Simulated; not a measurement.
System: NbSn.

Input

```
crystal:
  lattice:
    - [1.6014162605, -0.8604259919, 4.7631263654]
    - [0.0493046536, 1.8514982627, 4.7717602064]
    - [-1.5436627278, -0.8840140844, 4.7395382729]
  atoms:
    - { symbol: Nb, position: [0.0, 0.0, 0.0] }
    - { symbol: Sn, position: [0.5, 0.5, 0.5] }
kpoints:
  mp_grid: { grid: [16, 16, 16] }
scf:
  occupations: { method: fermi_dirac, width: 0.03 }
hamiltonian:
  xc: pbe
  pseudopotentials: { kind: paw }
output:
  forces: true
  stress: true
  eigenvalues: true
  efg: { contact_densities: true }
  write_density: true
  write_potential: true
  elf: true
  volumetric_format: npy
```

Run with:

```sh
dft run input.yaml --threads 1 --pin off --max-ram 2048MiB --backend cpu --events-out ev --progress --plain --runs-dir out
```

Below, planes, directions and counts refer to the conventional cell (a = 3.12 Å, b = 3.15 Å, c = 5.06 Å, α = 72.59°, β = 89.86°, γ = 60.65°).

Space group P-1; changed on purpose from its base cell (equal xy, yz and zx shear strains of +1.5 %, PAW files); computed without spin polarisation.

Level of theory: DFT, PBE, PAW with the program's default frozen-core files, scalar-relativistic.

Q: What will maps of the valence pseudo-density and electron localisation function show?

A: Nb–Sn (2.98 Å): ρ is about 0.25 e/Å³ halfway; the ELF is about 0.35 at the midpoint.
Nb–Nb (3.12 Å): ρ at the midpoint is about 0.23 e/Å³; the ELF is about 0.35 at the midpoint; no localised pair shows between them.
Sn–Sn (3.12 Å): ρ at the midpoint is about 0.2 e/Å³; the ELF is about 0.35 at the midpoint; no shared electron pair shows on this line.

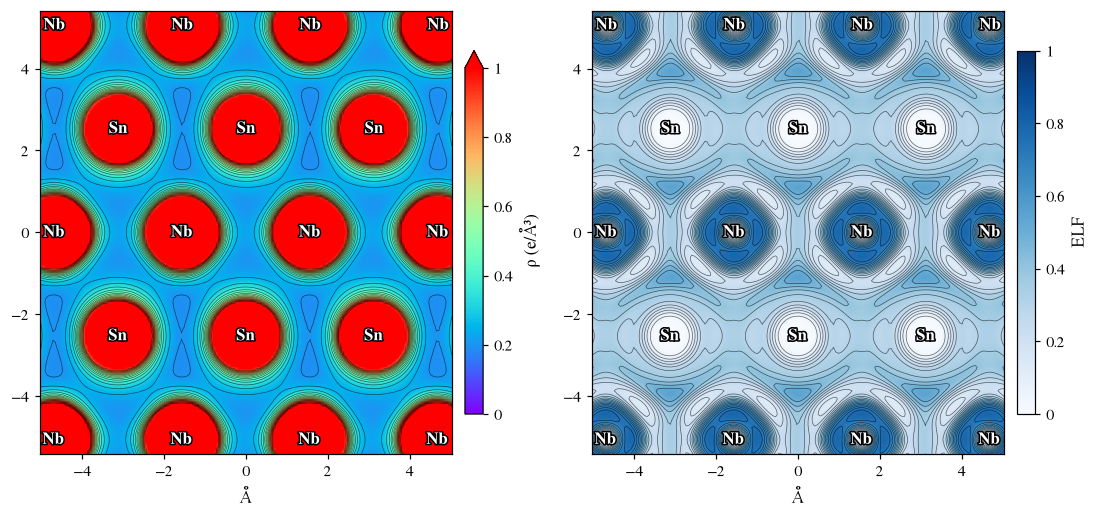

Computed valence pseudo-density and electron localisation function on the (010) plane of the conventional cell, in this order. 

Timing: the run behind this (2 atoms in its input) took 71 s on one thread of Intel Xeon Platinum 8375C (Ice Lake), with a peak memory of 1.4 GiB. The host was shared with other jobs. The program was a development build.
